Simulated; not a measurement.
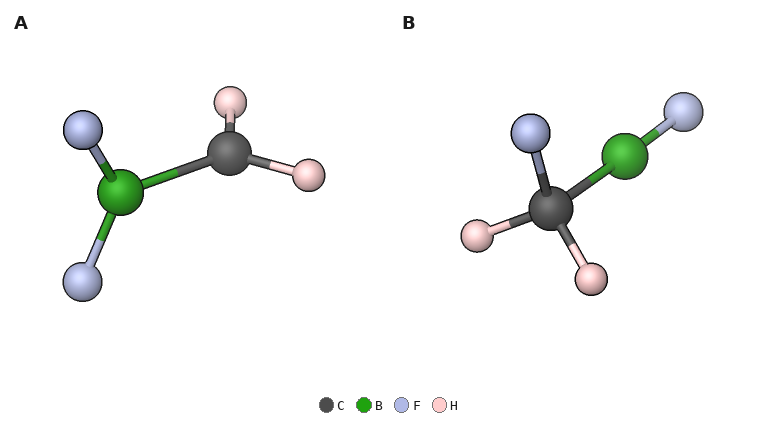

2 stationary structures of one formula. Charge +1, singlet. Geometries: PBE0-D4/def2-TZVP. Electronic energies: RHF-CCSD(T) (frozen core)/def2-TZVPP, without zero-point energy. No frequency run is at hand to confirm each as a minimum.

Rank them by energy, lowest first.

A is lowest; B lies 59.7 kJ/mol above it (Cs).

Give E(B) − E(A) in kJ/mol at these levels too: PBE0-D4/def2-TZVP; RHF-CCSD(T) (frozen core)/def2-TZVPP; ωB97M-V/def2-TZVPP; PBE-D4/def2-TZVPP; B3LYP-D4/def2-TZVPP; r2SCAN-D4/def2-TZVPP; PBE0-D4/def2-TZVPP.

| level | E(B) − E(A) (kJ/mol) |
| --- | --- |
| PBE0-D4/def2-TZVP | +42.5 |
| RHF-CCSD(T) (frozen core)/def2-TZVPP | +59.7 |
| ωB97M-V/def2-TZVPP | +51.4 |
| PBE-D4/def2-TZVPP | +33.2 |
| B3LYP-D4/def2-TZVPP | +56.7 |
| r2SCAN-D4/def2-TZVPP | +48.5 |
| PBE0-D4/def2-TZVPP | +42.0 |

Time and hardware: 14 timed runs behind this (inputs of 6 atoms) took 1.1 to 22 s of wall time each (median 2.2 s), on 2 threads of Arm Neoverse V1. The hosts were shared with other jobs. The program was a development build.
